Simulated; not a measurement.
Consider OsBr3.

Input

```
crystal:
  lattice:
    - [5.2460108482, 0.0, 0.0]
    - [0.0, 5.2460108482, 0.0]
    - [0.0, 0.0, 5.2460108482]
  atoms:
    - { symbol: Os, position: [0.0, 0.0, 0.0], spin: 2.62 }
    - { symbol: Br, position: [0.5, 0.0, 0.0] }
    - { symbol: Br, position: [0.0, 0.0, 0.5] }
    - { symbol: Br, position: [0.0, 0.5, 0.0] }
basis:
  ecutwfc: 420
  ecutrho_ratio: 4
kpoints:
  mp_grid: { grid: [6, 6, 6] }
hamiltonian:
  xc: pbe
  hubbard:
    sites:
      - { species: Os, l: d, u_eff: 2.0, starting_ns: start.occupation_matrices }
    ns_hold: { iters: 6 }
scf:
  occupations: { method: gaussian, width: 0.05 }
  lower_state_search: "off"
output:
  forces: true
  stress: true
  eigenvalues: true
  populations: true
  hubbard: { sites: [{ species: Os, l: d }] }
  write_density: true
  write_potential: true
  elf: true
  volumetric_format: npy
magnetization:
  spin_polarized: true
```

Command:

```sh
dft run input.yaml --threads 2 --pin off --max-ram 2662MiB --backend cpu --events-out ev --progress --plain --runs-dir out
```

Below, planes, directions and counts refer to the conventional cell (a = 5.25 Å, b = 5.25 Å, c = 5.25 Å, α = 90.00°, β = 90.00°, γ = 90.00°).

Space group Pm-3m; started from the ReO3 prototype, which need not be the ambient phase; changed on purpose from its base cell (volume × 1.040); Hubbard U of 2 eV on Os d only; spin-polarised.

Method: DFT PBE+U, scalar-relativistic, plane waves, PAW.

Question: What can the converged valence pseudo-density, electron localisation function and spin density tell about the bonding?

Answer: Os–Br (2.62 Å): ρ at the midpoint is about 0.42 e/Å³; the ELF is about 0.35 at the midpoint.
The largest spin moments sit on Os: +2.4 μB in one cell of 4 atoms, with smaller moments on other sites: Br (up to +0.15 μB): parallel main moments, as they must be, since the calculation's own cell holds one magnetic site. The cell of the calculation (4 atoms) carries 3.5 μB of net spin moment.

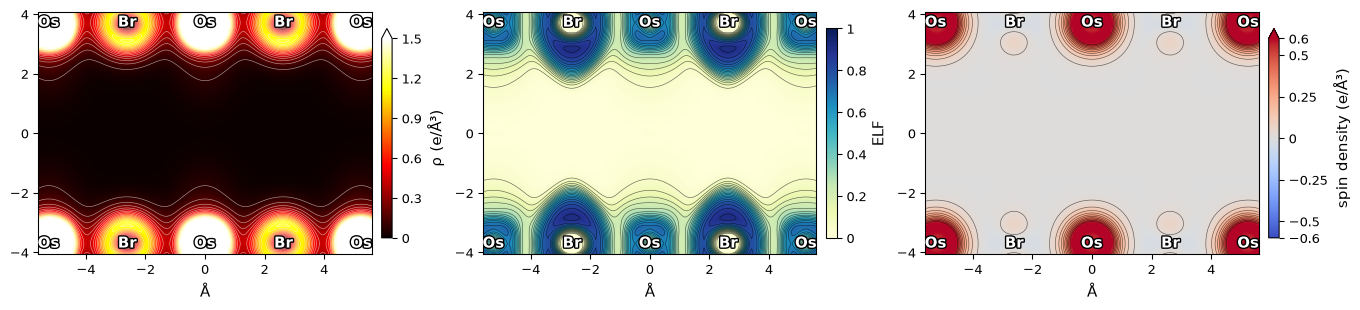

Computed valence pseudo-density, electron localisation function and spin density on the (101) plane of the conventional cell, in this order. 

Core electrons are frozen (PAW), and the valence fields are smoothed inside the atomic spheres.

The PBE+U single point behind this (4 atoms in its input) took 7.1 s on 2 threads of Arm Neoverse V2, with a peak memory of 0.46 GiB. The host was shared, so the time is rough. The program was a development build.
